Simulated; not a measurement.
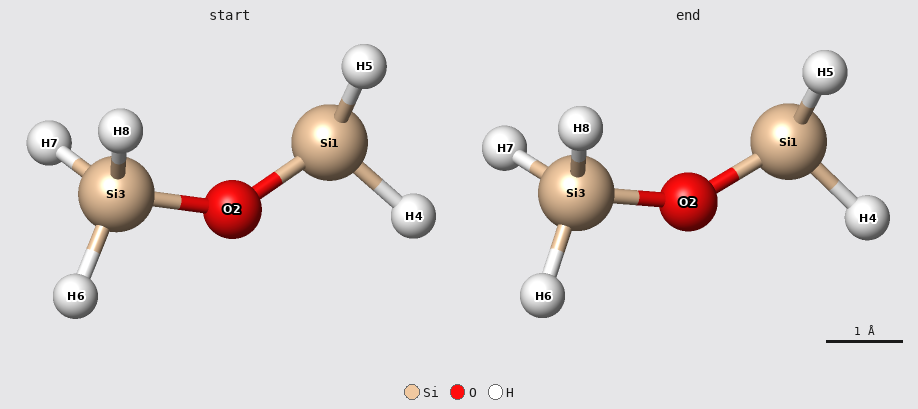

The structure of Si2H5O (multiplicity 2) before (left) and after (right) a relaxation, at one scale.

Style: ball-and-stick. Shown at a tilt.

The start comes from PBE-D4/def2-SVP.

The calculation used UKS PBE0-D4/def2-TZVP. Settings: force threshold 0.005 eV/Å; at most 150 steps.

### Summarise the run.

Over 17 geometry steps the energy falls by 1.54 kcal/mol. Largest force component: 0.76 eV/Å at the start, 0.0025 eV/Å at the end. The forces were under the threshold at step 7 (counted from 0), but the run went on from there. O2 moves most after the best rigid fit: 0.13 Å. By element the largest moves are O 0.13 Å, H 0.11 Å, Si 0.04 Å. Some distances before and after: O2–Si3 1.679 → 1.638 Å, Si1–H5 1.516 → 1.494 Å, Si1–H4 1.509 → 1.490 Å, Si3–H7 1.505 → 1.485 Å. Among the angles between lasting bonds that change: Si1–O2–Si3 140.9° → 146.3°. The run took about 3 core-minutes on a shared host.
